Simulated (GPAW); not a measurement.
# AlH2Br (SMILES [H][Al]([H])[Br]): a first try and a second

Wanted: the charge distribution of AlH2Br, RPBE/plane waves (scalar-relativistic datasets, plane-wave cutoff 450 eV).

The results are computed with GPAW 26.7.0.

8 further runs of the same task are left out: 5 that didn't finish, 3 set aside as unsound or not needed.

### Step 1. Starting point

AlH2Br: 4 atoms, total charge 0, spin state singlet. As SMILES, `[H][Al]([H])[Br]`. The shape comes from GFN2-xTB, which is rough for such elements, and wasn't checked as a minimum.

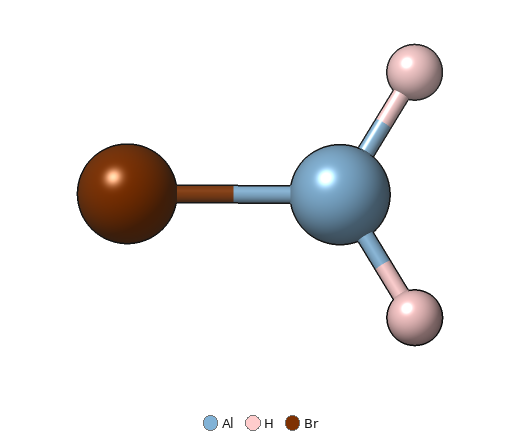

The structure, seen from a chosen angle (aluminium light blue, hydrogen pink, bromine brown).

### Step 2. Try one

Input file AlBrH2.xyz:

```xyz
4

Al     0.085960     0.143320     0.001240
H      1.619870     0.141230     0.011920
H     -0.640600     1.494120    -0.021230
Br    -1.065230    -1.778670     0.008060
```

Input file sp.py:

```python
import numpy as np
from ase.io import read
from ase.units import Debye
from gpaw import GPAW, PW

# Atomic positions
molecule = read("AlBrH2.xyz")
molecule.center(vacuum=4.5)

# DFT calculator
calc = GPAW(mode={"name": "pw", "ecut": 450},
            xc="RPBE",
            maxiter=85,
            kpoints=(1, 1, 1),
            txt="-")
molecule.calc = calc

energy = molecule.get_potential_energy()
print(f"Energy                  {energy:.5f} eV")
forces = molecule.get_forces()
print("Forces (eV/Ang)")
for symbol, f in zip(molecule.symbols, forces):
    print(f'{symbol:2} {f[0]:9.4f} {f[1]:9.4f} {f[2]:9.4f}')
dipole = molecule.get_dipole_moment() / Debye
print(f"Dipole = {np.linalg.norm(dipole):.3f} D")
homo, lumo = calc.get_homo_lumo()
print(f"HOMO = {homo:.3f} eV")
print(f"LUMO = {lumo:.3f} eV")
print(f"Gap: {lumo - homo:.3f} eV")
```

Launch:

```
$ python sp.py > sp.log
```

Standard output:

```text
TypeError: GPAW() got an unexpected keyword argument 'kpoints'
```

It took 0.47 s on 1 thread of Arm Neoverse V2, shared host; peak memory 0.093 GiB.

### Step 3. Reading the log

The program refused the input.

The log says `TypeError: GPAW() got an unexpected keyword argument 'kpoints'`. What is wrong: wrong keyword.

### Step 4. Try two

Input file run.xyz:

```xyz
4

Al     0.085960     0.143320     0.001240
H      1.619870     0.141230     0.011920
H     -0.640600     1.494120    -0.021230
Br    -1.065230    -1.778670     0.008060
```

Input file run_sp.py:

```python
import numpy as np
from ase.io import read
from ase.units import Debye
from gpaw import GPAW, PW

# Geometry
molecule = read('run.xyz')
molecule.center(vacuum=4.5)

# Calculator
calc = GPAW(mode={'name': 'pw', 'ecut': 450}, xc='RPBE', maxiter=100, txt='-')
molecule.calc = calc

energy = molecule.get_potential_energy()
print(f'Energy: {energy:.5f} eV')
forces = molecule.get_forces()
print('Forces (eV/Ang)')
for symbol, f in zip(molecule.symbols, forces):
    print(f'{symbol:2} {f[0]:9.4f} {f[1]:9.4f} {f[2]:9.4f}')
dipole = molecule.get_dipole_moment() / Debye
print(f'Dipole = {np.linalg.norm(dipole):.3f} D')
homo, lumo = calc.get_homo_lumo()
print(f'HOMO = {homo:.3f} eV')
print(f'LUMO: {lumo:.3f} eV')
print(f'Gap: {lumo - homo:.3f} eV')
```

Launch:

```
$ python run_sp.py > run_sp.log
```

Standard output:

```text
[...]
  mode=PW(ecut=450),
[...]
Number of symmetries: 1
[...]
  Number of IBZ points: 1
[...]
Cutoff: 450.00000000000006 eV
Spin-components: 1 (collinear spins)
Bands:           10
[...]
  Valence electrons: 12.0
[...]
  Grid points: [60 63 45]
  Charge: 0.0  # |e|
[...]
    cutoffs:
[...]
occupation numbers:
  # Zero width
[...]
xc functional:
  name: RPBE with 2 nearest neighbor stencil
[...]
|iter     |     time |      energy | eigst |  dens |
[...]
|iter:   1| 00:00:01 |  -13.325581 | -0.06 |       |
[...]
|iter:   9| 00:00:06 |  -12.166208c| -7.53c| -4.22c|
Converged in 9 steps
[...]
Energy contributions relative to reference atoms: (reference = -77540.727613)
Energy contributions:
  Kinetic:          20.415261
  Coulomb:         -20.100329
  Zero:             -0.029596
  External:          0.000000
  Xc:              -12.451544
  Entropy:           0.000000
  Spinorbit:         0.000000
  ----------------------------
  Free energy:     -12.166208
  Extrapolated:    -12.166208
dipole moment: (0.083228, 0.138986, 0.001458)  # |e|*Ang
Fermi level: -4.351
Eigenvalues  # (at kpt = [0.000, 0.000, 0.000])
| band index |      eig [eV] | occ [0-2] |
|------------|---------------|-----------|
|          0 |       -19.480 |     2.000 |
|          1 |       -10.347 |     2.000 |
|          2 |        -8.072 |     2.000 |
|          3 |        -7.678 |     2.000 |
|          4 |        -7.281 |     2.000 |
|          5 |        -6.686 |     2.000 |
|          6 |        -2.016 |     0.000 |
|          7 |        -0.802 |     0.000 |
|          8 |        -0.162 |     0.000 |
|          9 |         0.384 |     0.000 |
Gap: 4.670 eV
Transition (v -> c):
[...]
Forces (eV/Ang)
Al   -0.0111   -0.0181   -0.0068
H     0.8730   -0.1964    0.0123
H    -0.5852    0.6771   -0.0096
Br   -0.2768   -0.4628    0.0041
Dipole = 0.778 D
HOMO = -6.686 eV
LUMO: -2.016 eV
Gap: 4.670 eV
```

Wall time 6.2 s (1 thread of Arm Neoverse V2, shared host); peak memory 0.4 GiB.

### Step 5. Summary of results

At RPBE/plane waves (scalar-relativistic datasets, plane-wave cutoff 450 eV):

```
                                              quantity        value
energy as printed (from the program's reference atoms)  -12.1662 eV
                                         dipole moment       0.78 D
                   HOMO energy (from the vacuum level)     -7.06 eV
                   LUMO energy (from the vacuum level)     -2.39 eV
                                         HOMO–LUMO gap      4.67 eV
                              largest force on an atom   0.895 eV/Å
```

What this shows: The largest force is 0.90 eV/Å: the shape isn't a stationary point for this species at this level.
